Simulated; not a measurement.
Nudged elastic band of BNH₆O (part 2 of 2)

Continued. System: BNH₆O. Method: RKS PBE0-D4/def2-SVP. It belongs to a series of runs on one base structure; here: band between the two ends.

Geometry of the input (Å):
```
B  0.0938  -0.7076  0.1313
N  -0.0353  -0.2072  1.4420
H  -0.9034  -0.1436  1.9583
H  0.7714  0.0823  1.9766
H  1.1919  -0.7592  -0.3733
O  -0.9526  -1.1447  -0.6267
H  -1.8065  -1.0863  -0.1872
H  -0.3529  3.2151  1.2668
H  -0.2676  2.4600  1.2061
```

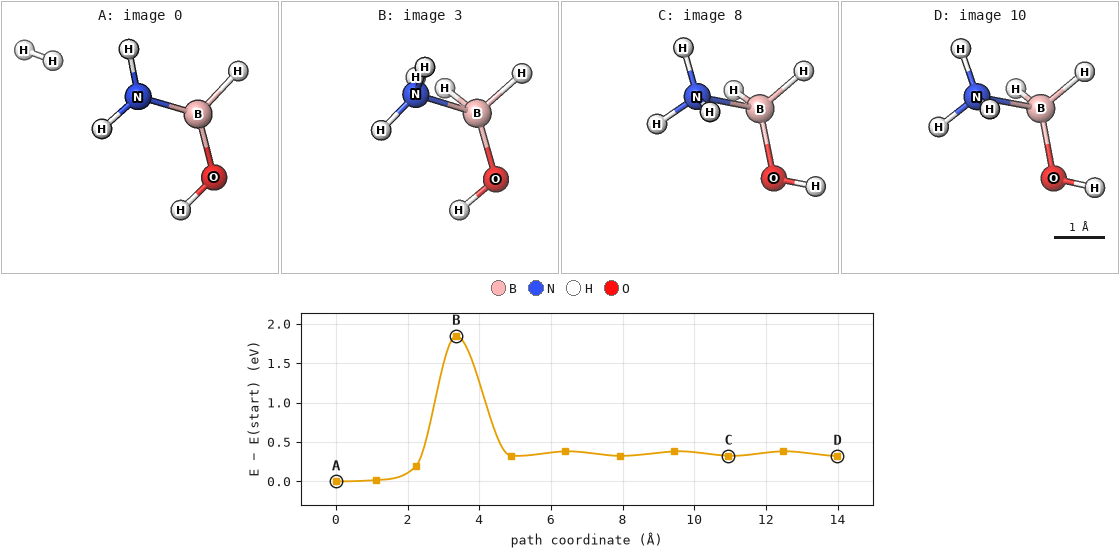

Fig. 1: Images of the last band (counted from 0; ball-and-stick, seen at a tilt) above the energy along the path; the line is a cubic interpolation that uses the forces. The highest image is number 3, 1.849 eV above the start and 1.524 eV above the end (the climbing image); the end lies 0.324 eV above the start. The path is 14.00 Å long. The band converged in 34 iterations.

```
Total energy: -4302.74307488 eV, -158.1228914977 hartree
Atom 0 at    -0.018952     0.161525     0.184762 Å, force     0.004015    -0.010487     0.005994 eV/Å
Atom 1 at    -0.010820     0.130699     1.766417 Å, force    -0.008850     0.013026    -0.001645 eV/Å
Atom 2 at    -0.872496    -0.133487     2.235984 Å, force     0.003304    -0.004245     0.002647 eV/Å
Atom 3 at     0.800984    -0.268077     2.227692 Å, force     0.002072    -0.004750    -0.000533 eV/Å
Atom 4 at     1.113980     0.156057    -0.247815 Å, force    -0.001771     0.001414    -0.002681 eV/Å
Atom 5 at    -0.952166    -0.578230    -0.528875 Å, force     0.002787    -0.003611    -0.006603 eV/Å
Atom 6 at    -1.823674    -0.608389    -0.127595 Å, force    -0.001052     0.003543     0.002821 eV/Å
Atom 7 at    -0.333714     1.566874     0.152079 Å, force     0.000511     0.005459     0.001100 eV/Å
Atom 8 at    -0.164342     1.281829     1.131250 Å, force    -0.001018    -0.000349    -0.001101 eV/Å
Dipole moment:    -0.256243    -0.028034     0.712966 e Å
this run last wrote the band of iteration 34 to [file]
```

## The last band as extended XYZ (Å, eV, eV/Å)
```
9
Properties=species:S:1:pos:R:3:forces:R:3 image=0 energy=-4304.59156
B     0.0938   -0.7076    0.1313    0.0001  -0.0017  -0.0027
N    -0.0353   -0.2072    1.4420   -0.0030  -0.0028  -0.0064
H    -0.9034   -0.1436    1.9583    0.0001   0.0002   0.0008
H     0.7714    0.0823    1.9766    0.0016   0.0030   0.0040
H     1.1919   -0.7592   -0.3733    0.0016  -0.0013  -0.0006
O    -0.9526   -1.1447   -0.6267    0.0021   0.0024   0.0035
H    -1.8065   -1.0863   -0.1872   -0.0020  -0.0002   0.0005
H    -0.3529    3.2151    1.2668    0.0001  -0.0002   0.0005
H    -0.2676    2.4600    1.2061   -0.0005   0.0005   0.0003
9
Properties=species:S:1:pos:R:3:forces:R:3 image=1 energy=-4304.57485
B     0.1015   -0.5148    0.2149    0.0007  -0.0083  -0.0018
N     0.0136   -0.3536    1.6116    0.0002  -0.0003  -0.0019
H    -0.8426   -0.3955    2.1495   -0.0004   0.0003  -0.0026
H     0.8370   -0.2077    2.1781   -0.0004   0.0024  -0.0021
H     1.1865   -0.4552   -0.3164    0.0015  -0.0133  -0.0020
O    -0.9717   -0.7301   -0.5988    0.0009  -0.0100  -0.0015
H    -1.8144   -0.7606   -0.1356    0.0005  -0.0056  -0.0009
H    -0.4757    2.8988    0.6892   -0.0012   0.0232   0.0120
H    -0.2955    2.2276    1.0014   -0.0018   0.0116   0.0007
9
Properties=species:S:1:pos:R:3:forces:R:3 image=2 energy=-4304.39740
B     0.0754   -0.2621    0.2861    0.0486  -0.2121   0.0508
N     0.0056   -0.3191    1.6956    0.0018  -0.1982  -0.0352
H    -0.8493   -0.3774    2.2333    0.0071  -0.0953   0.0047
H     0.8372   -0.2489    2.2633    0.0154   0.0405   0.0316
H     1.1441   -0.0505   -0.2398    0.0189  -0.1096   0.0101
O    -0.9880   -0.4436   -0.5481   -0.0077   0.0381  -0.0021
H    -1.8227   -0.6031   -0.0975    0.0088  -0.0214   0.0225
H    -0.4260    2.1520    0.2610   -0.0497   0.2713   0.0285
H    -0.2376    1.8614    0.9400   -0.0432   0.2868  -0.1109
9
Properties=species:S:1:pos:R:3:forces:R:3 image=3 energy=-4302.74305
B    -0.0190    0.1615    0.1848    0.0040  -0.0105   0.0060
N    -0.0108    0.1307    1.7664   -0.0089   0.0130  -0.0016
H    -0.8725   -0.1335    2.2360    0.0033  -0.0042   0.0026
H     0.8010   -0.2681    2.2277    0.0021  -0.0047  -0.0005
H     1.1140    0.1561   -0.2478   -0.0018   0.0014  -0.0027
O    -0.9522   -0.5782   -0.5289    0.0028  -0.0036  -0.0066
H    -1.8237   -0.6084   -0.1276   -0.0011   0.0035   0.0028
H    -0.3337    1.5669    0.1521    0.0005   0.0055   0.0011
H    -0.1643    1.2818    1.1313   -0.0010  -0.0003  -0.0011
9
Properties=species:S:1:pos:R:3:forces:R:3 image=4 energy=-4304.26435
B    -0.1352    0.2829    0.0479   -0.0040   0.0038  -0.0040
N     0.0009    0.3717    1.7253    0.0019   0.0061  -0.0010
H    -0.9130    0.3201    2.1776   -0.0002   0.0117  -0.0027
H     0.5589   -0.4134    2.0633   -0.0073  -0.0066  -0.0062
H     1.0497    0.2724   -0.2855   -0.0028   0.0048  -0.0023
O    -0.8260   -0.9348   -0.2218    0.0018  -0.0068   0.0090
H    -1.7305   -0.7618   -0.4868    0.0025  -0.0046  -0.0115
H    -0.7234    1.3321   -0.2318   -0.0119  -0.0063  -0.0099
H     0.4575    1.2397    2.0056    0.0200  -0.0022   0.0285
9
Properties=species:S:1:pos:R:3:forces:R:3 image=5 energy=-4304.20984
B    -0.1788    0.3345    0.0368    0.0008  -0.0025  -0.0012
N    -0.0416    0.4502    1.7384   -0.0014   0.0002  -0.0011
H    -0.7215    1.0747    2.1705   -0.0052  -0.0058   0.0007
H    -0.2116   -0.5020    2.0686    0.0086  -0.0016   0.0006
H     0.9446    0.6635   -0.3357    0.0022  -0.0039   0.0004
O    -0.4869   -1.0436   -0.1931   -0.0031   0.0021   0.0011
H    -1.3948   -1.1469   -0.4817   -0.0035   0.0026  -0.0001
H    -1.0629    1.1462   -0.2429    0.0036   0.0019  -0.0007
H     0.8923    0.7322    2.0330   -0.0020   0.0071   0.0003
9
Properties=species:S:1:pos:R:3:forces:R:3 image=6 energy=-4304.26702
B    -0.2232    0.3529    0.0532   -0.0048  -0.0004   0.0042
N    -0.1225    0.4566    1.7317    0.0159  -0.0043   0.0110
H    -0.1105    1.4256    2.0513   -0.0038   0.0024  -0.0084
H    -0.8941   -0.0308    2.1893   -0.0062   0.0043  -0.0029
H     0.7690    1.0003   -0.2818    0.0016   0.0011  -0.0026
O    -0.1407   -1.0404   -0.2438    0.0015   0.0098   0.0024
H    -0.9899   -1.3752   -0.5348    0.0005  -0.0118  -0.0048
H    -1.2942    0.9115   -0.2014   -0.0003   0.0036   0.0044
H     0.7451    0.0084    2.0302   -0.0045  -0.0048  -0.0032
9
Properties=species:S:1:pos:R:3:forces:R:3 image=7 energy=-4304.21085
B    -0.2616    0.3441    0.0461   -0.0107  -0.0060  -0.0067
N    -0.1590    0.5216    1.7381    0.0027  -0.0143   0.0107
H    -0.5891    1.3854    2.0657    0.0074   0.0040  -0.0016
H    -0.6935   -0.2690    2.1047   -0.0150   0.0071  -0.0020
H     0.9120    0.3598   -0.3297   -0.0031   0.0150  -0.0040
O    -0.9612   -0.8946   -0.1261    0.0262   0.0213  -0.0083
H    -0.3919   -1.5484   -0.5342   -0.0031  -0.0152   0.0205
H    -0.9069    1.3391   -0.2775   -0.0069   0.0013  -0.0017
H     0.7900    0.4710    2.1068    0.0025  -0.0132  -0.0069
9
Properties=species:S:1:pos:R:3:forces:R:3 image=8 energy=-4304.26588
B    -0.1869    0.3378    0.0530    0.0036   0.0013   0.0022
N    -0.1485    0.4678    1.7324    0.0007   0.0007   0.0010
H    -1.0714    0.7524    2.0629   -0.0033  -0.0097  -0.0021
H     0.0737   -0.4276    2.1699    0.0093   0.0018  -0.0005
H     0.9822    0.0632   -0.2330    0.0004  -0.0050   0.0012
O    -1.1674   -0.6601   -0.2268   -0.0058   0.0011  -0.0003
H    -0.7536   -1.4658   -0.5395   -0.0040   0.0019  -0.0001
H    -0.5226    1.4790   -0.2649    0.0057   0.0013  -0.0007
H     0.5333    1.1620    2.0398   -0.0067   0.0067  -0.0008
9
Properties=species:S:1:pos:R:3:forces:R:3 image=9 energy=-4304.20921
B    -0.0911    0.3209    0.0484   -0.0002   0.0004  -0.0003
N    -0.1313    0.4452    1.7547   -0.0003   0.0006   0.0010
H    -0.9881   -0.0430    2.0231   -0.0029   0.0044  -0.0010
H     0.6595    0.0056    2.2240   -0.0024  -0.0048  -0.0005
H     0.9690   -0.2653   -0.1777    0.0006   0.0025  -0.0004
O    -1.2900   -0.3890   -0.2760    0.0001  -0.0025   0.0007
H    -1.0900   -1.2772   -0.5750    0.0027  -0.0014   0.0001
H    -0.0995    1.4996   -0.2972   -0.0031   0.0005   0.0002
H    -0.1998    1.4120    2.0697    0.0055   0.0003   0.0002
9
Properties=species:S:1:pos:R:3:forces:R:3 image=10 energy=-4304.26722
B    -0.0311    0.2573    0.0730   -0.0019  -0.0012  -0.0012
N    -0.1403    0.4052    1.7470   -0.0005  -0.0013   0.0003
H    -0.3881   -0.4796    2.1921    0.0001   0.0015   0.0007
H     0.7334    0.7430    2.1516    0.0000  -0.0003   0.0001
H     0.8484   -0.5954   -0.0784    0.0023  -0.0008  -0.0001
O    -1.3452   -0.0910   -0.3610    0.0022   0.0032   0.0011
H    -1.3786   -1.0033   -0.6516   -0.0004  -0.0008  -0.0005
H     0.3189    1.3954   -0.2410   -0.0018  -0.0001  -0.0003
H    -0.8784    1.0772    1.9622    0.0000  -0.0002  -0.0001
```

## Results in brief

```json
{"quantity": "outcome", "value": "converged"}
{"quantity": "highest image above the start", "value": "1.849 eV"}
{"quantity": "highest image above the end", "value": "1.524 eV"}
{"quantity": "hardware", "value": "1 thread of Arm Neoverse V1, 24 GiB of memory available, shared host"}
{"quantity": "wall time", "value": "9.5 min"}
{"quantity": "peak memory", "value": "0.13 GiB"}
```

Whether the highest image is a saddle point, and of what order, was not checked.
